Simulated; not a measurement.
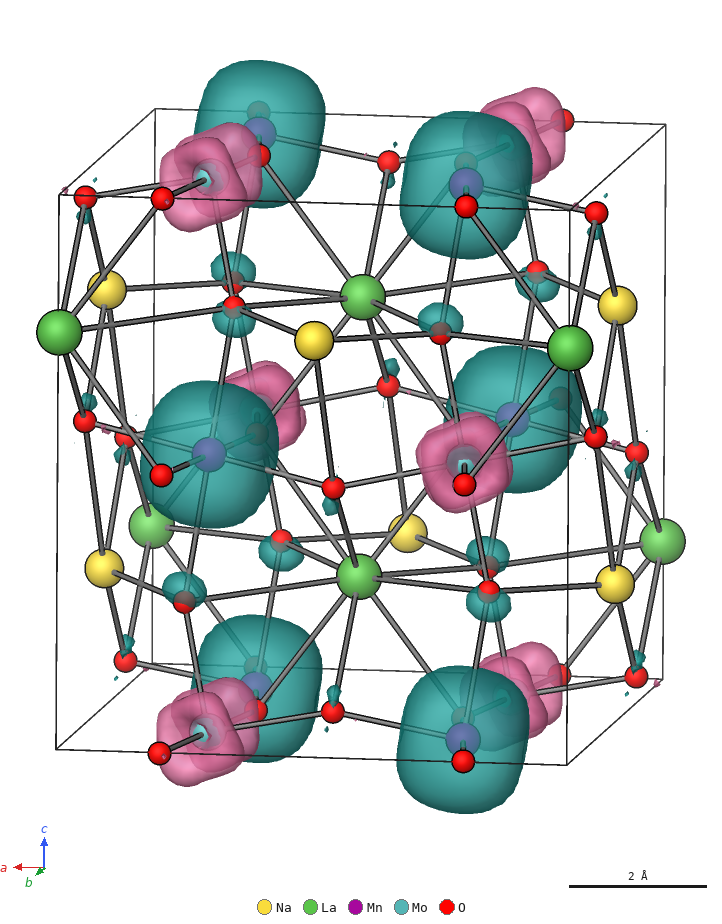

The picture shows: NaLaMnMoO$_{6}$. Isosurfaces of the magnetisation density (up minus down) at +0.08 (teal) and −0.08 e/Å³ (pink), seen at an oblique angle. Sticks mark near contacts.

Space group C2/c (the run itself found P-1); a generated structure, not necessarily the stable one; the program warned that a starting moment wasn't kept; spin-polarised.

The calculation used an electronic-structure code, Kohn-Sham DFT of a periodic cell, PBE, built-in PAW.

The density is the valence pseudo-density of a PAW calculation; it isn't the true density close to the nuclei.

**Which atoms carry the moments, and with what signs?**

The largest spin moments sit on Mn: +3.0 μB (×4) in one cell of 40 atoms, with smaller moments on other sites: Mo (up to −0.18 μB) and O (up to +0.06 μB): parallel main moments (a ferromagnetic arrangement) in this solution. The cell of the calculation (20 atoms) carries 6.8 μB of net spin moment.

Run time: the run behind this (20 atoms in its input) took 66 s (wall time) on 8 threads of Intel Xeon at 2.6 GHz (Ice Lake), with a peak memory of 2.8 GiB. The host was shared, so the time is rough. The program was a development build.
